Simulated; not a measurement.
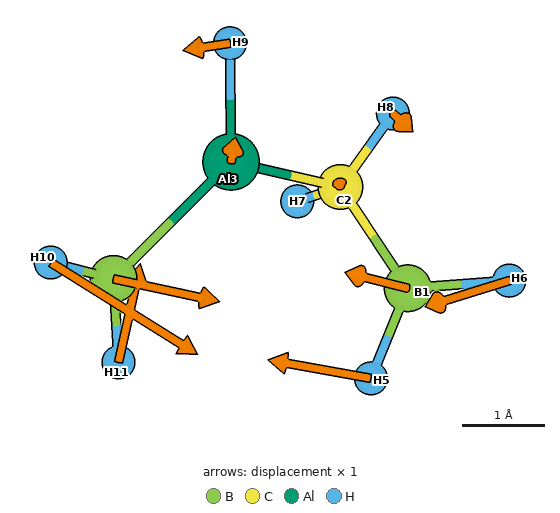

This is a relaxation of CH7AlB2. The starting structure is drawn; orange arrows show the displacements, at their true length. The two geometries are superimposed by the best rigid fit.

A ball-and-stick model, seen at a tilt.

The run prepares the start of a later molecular dynamics calculation, from a guessed geometry.

Computed with UKS PBE-D4/STO-3G.

Input
```yaml
crystal:
  periodic: [false, false, false]
  atoms:
    - { symbol: B, position_ang: [-1.4373, 0.9919, -0.3855] }
    - { symbol: C, position_ang: [-1.0363, 0.0873, 0.7915] }
    - { symbol: Al, position_ang: [0.9038, -0.1979, 0.6946] }
    - { symbol: B, position_ang: [1.8504, -1.0544, -0.9704] }
    - { symbol: H, position_ang: [-1.3257, 0.6917, -1.5363] }
    - { symbol: H, position_ang: [-2.0004, 2.0905, -0.167] }
    - { symbol: H, position_ang: [-1.5265, -0.8835, 0.7111] }
    - { symbol: H, position_ang: [-1.2516, 0.5789, 1.7564] }
    - { symbol: H, position_ang: [1.8659, 0.2564, 1.9754] }
    - { symbol: H, position_ang: [2.9457, -1.2358, -0.9982] }
    - { symbol: H, position_ang: [1.0773, -1.382, -1.851] }
magnetization:
  spin_polarized: true
basis:
  gaussian: { orbitals: STO-3G }
hamiltonian:
  xc: pbe
  dispersion: d4
relax:
  f_tol: 0.02
  max_steps: 40
```

Run as
```bash
dft run input.yaml --threads 1 --pin off --max-ram 2048MiB --backend cpu --events-out ev --progress --plain --runs-dir out
```

> Atoms of which element are displaced furthest, and by how much?

Hydrogen: up to 2.14 Å, against 1.38 Å for boron.

> Describe the change and its energy.

H10 moves most after the best rigid fit: 2.14 Å. By element the largest moves are H 2.14 Å, B 1.38 Å, Al 0.38 Å, C 0.17 Å. Among the contacts that change: B4–H5 3.668 → 1.296 Å, B1–B4 3.916 → 1.676 Å, B1–Al3 2.840 → 2.135 Å, B1–H5 1.195 → 1.456 Å. New bonds form: B1–B4 (3.92 → 1.68 Å), B4–H5 (3.67 → 1.30 Å). Among the angles between lasting bonds that change: Al3–B4–H11 113.4° → 66.0°, C2–Al3–B4 123.0° → 86.6°, B1–C2–Al3 107.8° → 75.0°. Among other motions, torsion angles change about C2–Al3 by about 25°. Over 33 accepted moves (34 points after the start) the energy falls by 187.9 kJ/mol. Largest force component: 4.1 eV/Å at the start, 0.01 eV/Å at the end. The line search rejected the trial step at point 15 of the run, counted from 0.

Limits of the set-up: STO-3G is a minimal basis, so the numbers are rough.

Timing: the PBE-D4/STO-3G relaxation behind this (11 atoms in its input) took 49 s (wall time) on one thread of Intel Xeon 6975P-C (Granite Rapids), with a peak memory of 0.15 GiB. The host was shared, and the program was a development build.
